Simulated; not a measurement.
## Single-point calculation, with input and output: CH4Cl3GeN

CH4Cl3GeN, multiplicity 3, SMILES C[NH][Ge]([Cl])([Cl])[Cl], set up with UKS TPSS/def2-SVP.

The geometry comes from this level: PBE0-D4/def2-TZVP.

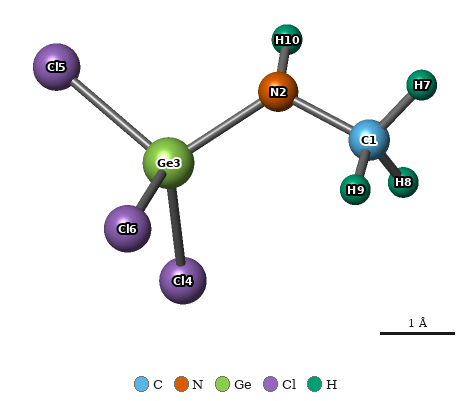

**Figure 1.** The input geometry (ball-and-stick view, seen at a tilt; atoms are numbered from 1 in the order of the input). Sticks mark near contacts. Bond lengths as drawn: Cl–Ge 2.12 to 2.14 Å, C–H 1.09 to 1.10 Å, C–N 1.45 Å, Ge–N 1.80 Å and H–N 1.01 Å.

The input
```yaml
crystal:
  periodic: [false, false, false]
  atoms:
    - {symbol: C, position_ang: [0.428613, -1.220501, 0.719460]}
    - {symbol: N, position_ang: [0.779373, -0.019454, -0.021788]}
    - {symbol: Ge, position_ang: [-0.508893, 1.124097, -0.541082]}
    - {symbol: Cl, position_ang: [-2.080779, 0.236410, -1.695389]}
    - {symbol: Cl, position_ang: [0.399266, 2.643981, -1.713834]}
    - {symbol: Cl, position_ang: [-1.433349, 1.957239, 1.182466]}
    - {symbol: H, position_ang: [1.330926, -1.648543, 1.161614]}
    - {symbol: H, position_ang: [-0.062003, -1.990221, 0.112618]}
    - {symbol: H, position_ang: [-0.240427, -0.958099, 1.541435]}
    - {symbol: H, position_ang: [1.470173, -0.176109, -0.742700]}
basis:
  gaussian: {orbitals: def2-SVP, nuclear_model: gaussian}
magnetization: {spin_polarized: true, initial_magnetization: 2}
hamiltonian: {xc: {name: TPSS}, pseudopotentials: {relativity: scalar}}
```

Run as:
```bash
dft run in.yaml --threads 4 --pin off --events-out ev --progress --plain --max-ram 11315MiB
```

Output
```
Error: YAML parse error: error: line 17 column 19: hamiltonian.xc: no functional is named "TPSS"; the names, which are not case-sensitive, are SVWN5, SPW92, PBE, PBE0, PBEsol, revPBE, revPBE0, RPBE, rPW86-PBE, HSE06, wPBEh, LC-wPBE, HISS, HF, BLYP, B3LYP, B3LYP5, BHLYP, CAM-B3LYP, r2SCAN, r2SCANh, r2SCAN0, r2SCAN50, B97, wB97, wB97X, wB97X-V, B97M-V, wB97M-V, B2PLYP, B2GP-PLYP, PBE0-DH, PBE-QIDH
  --> <input>:17:19
   |
15 |   gaussian: {orbitals: def2-SVP, nuclear_model: gaussian}
16 | magnetization: {spin_polarized: true, initial_magnetization: 2}
17 | hamiltonian: {xc: {name: TPSS}, pseudopotentials: {relativity: scalar}}
   |                   ^ hamiltonian.xc: no functional is named "TPSS"; the names, which are not case-sensitive, are SVWN5, SPW92, PBE, PBE0, PBEsol, revPBE, revPBE0, RPBE, rPW86-PBE, HSE06, wPBEh, LC-wPBE, HISS, HF, BLYP, B3LYP, B3LYP5, BHLYP, CAM-B3LYP, r2SCAN, r2SCANh, r2SCAN0, r2SCAN50, B97, wB97, wB97X, wB97X-V, B97M-V, wB97M-V, B2PLYP, B2GP-PLYP, PBE0-DH, PBE-QIDH
```

What the run reported

```tsv
quantity	value
outcome	refused by the program
hardware	4 threads of Intel Xeon @ 2.50GHz, 180 GiB of memory available, shared host
```

Diagnosis

A setting was made wrong on purpose: method. The program refused the input: “YAML parse error: error: line 17 column 19: hamiltonian.xc: no functional is named "TPSS" …”

Timing: the run behind this (10 atoms in its input) lasted 0.05 s of wall time on 4 threads of Intel Xeon at 2.5 GHz. The machine was shared with other jobs. The program was a development build.
